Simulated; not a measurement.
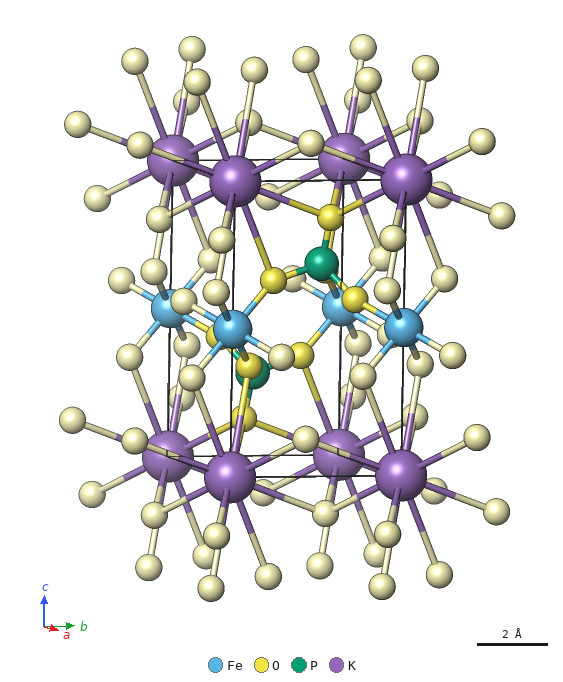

An orthographic ball-and-stick view of the structure, slightly off an axis. One simulation cell is framed, with atoms on its boundary repeated. Periodic images bonded to atoms of the box are shown as well, in fainter colours.

```yaml
crystal:
  lattice:
    - [4.23803, 2.55238, 0.00000]
    - [4.23803, -2.55238, 0.00000]
    - [0.48315, 0.00000, -8.61478]
  atoms:
    - { symbol: Fe, position: [0.00000, 0.00000, 0.50000] }
    - { symbol: O, position: [0.78880, 0.78880, 0.58110] }
    - { symbol: O, position: [0.21120, 0.21120, 0.41890] }
    - { symbol: O, position: [0.67870, 0.67870, 0.85100] }
    - { symbol: O, position: [0.32130, 0.32130, 0.14900] }
    - { symbol: O, position: [0.31190, 0.78590, 0.64780] }
    - { symbol: O, position: [0.21410, 0.68810, 0.35220] }
    - { symbol: O, position: [0.68810, 0.21410, 0.35220] }
    - { symbol: O, position: [0.78590, 0.31190, 0.64780] }
    - { symbol: P, position: [0.64360, 0.64360, 0.69250] }
    - { symbol: P, position: [0.35640, 0.35640, 0.30750] }
    - { symbol: K, position: [0.00000, 0.00000, 0.00000] }
```

Run with DFT, PAW plane waves, PBEsol and these settings: a kinetic-energy cutoff of 420 eV, a 6×6×3 k-point grid, cold smearing of 0.28 eV, no spin polarisation (a spin-restricted run, not always the ground state).

What charge does Bader's analysis assign to each element?

K +0.92 e; Fe +1.80 e; P +3.85 e; O -1.47 to -1.22 e.

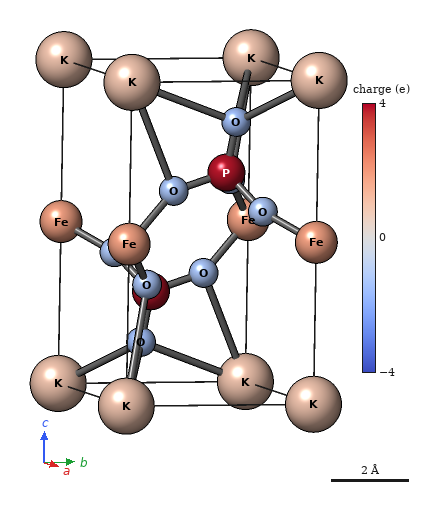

The atoms coloured by those charges.

Origin: a generated cell, made by putting these elements into a known structure type (the compound may or may not exist in this form); unrelaxed. A calculation with the program used it as input.

At this level of theory the cell isn't at rest (force components up to 5.7 eV/Å), so its distances can differ from those at equilibrium, the more so the softer the solid.

Run time: the run behind this (12 atoms in its input) took 3.3 min on one thread (processor not recorded). The program was a development build.
